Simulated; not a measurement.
**Ligand exchange: BBr2Cl + C4H11Al → BHBr2 + C4H10AlCl**

Gas-phase species: BBr2Cl (dibromo(chloro)borane) `ClB(Br)Br`, singlet; C4H11Al `C[CH2][AlH][CH2]C`, singlet; BHBr2 `BrBBr`, singlet; C4H10AlCl `C[CH2][Al]([Cl])[CH2]C`, singlet. The partners trade Cl for H: B–Cl and Al–H bonds give way to B–H and Al–Cl.

Shapes, held fixed at every level: PBE0-D4/def2-TZVP. Flexible molecules stand in one conformer, not always the lowest. Programs: an electronic-structure code. The zero-point and thermal change to 298 K, harmonic and unscaled (PBE0-D4/def2-TZVP), is +7.1 kJ/mol.

| level | kind | ΔH(298 K) (kJ/mol) |
| --- | --- | --- |
| HF/def2-SVP | Hartree–Fock | -113.6 |
| HF/def2-TZVPP | Hartree–Fock | -120.6 |
| PBE-D4/def2-TZVPP | GGA | -92.0 |
| B3LYP-D4/def2-TZVPP | global hybrid | -101.2 |
| BHLYP-D4/def2-TZVPP | global hybrid | -108.2 |
| wB97X-V/def2-TZVPP | range-separated hybrid | -101.6 |
| CCSD/def2-SVP | coupled cluster or CI | -93.2 |
| MP2/def2-TZVPP | perturbation theory | -101.1 |

MP2/def2-TZVPP gives ΔH(298 K) = -101.1 kJ/mol; the levels span -120.6 to -92.0. The median of the levels is -101.4. No measured value is set beside it here. Relativity is left out for Br. Outer-core shells of Br are correlated, in sets that cover them unevenly.

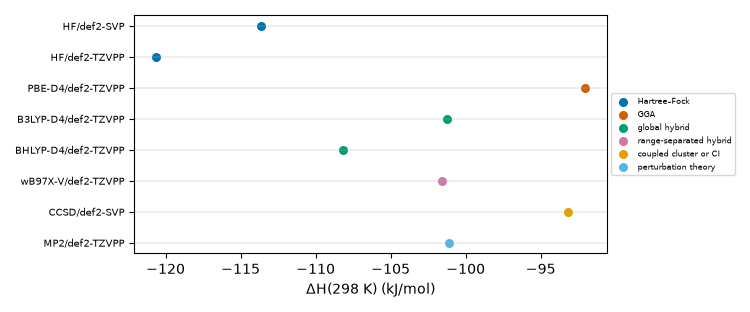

The values of the table, level by level.

Cost: 28 timed runs behind this (inputs of 4 to 16 atoms) took 1 s to 17 min of wall time each (median 7.8 s), on 4 threads of Arm Neoverse V1 or Arm Neoverse V2. For example: PBE-D4/def2-TZVPP single point (4 runs), 1 to 5.5 s each; PBE0-D4/def2-TZVP vibrational analysis (4 runs), 16 s to 8.2 min each. Each time covers all that its run computed. The hosts were shared, and the program was a development build.
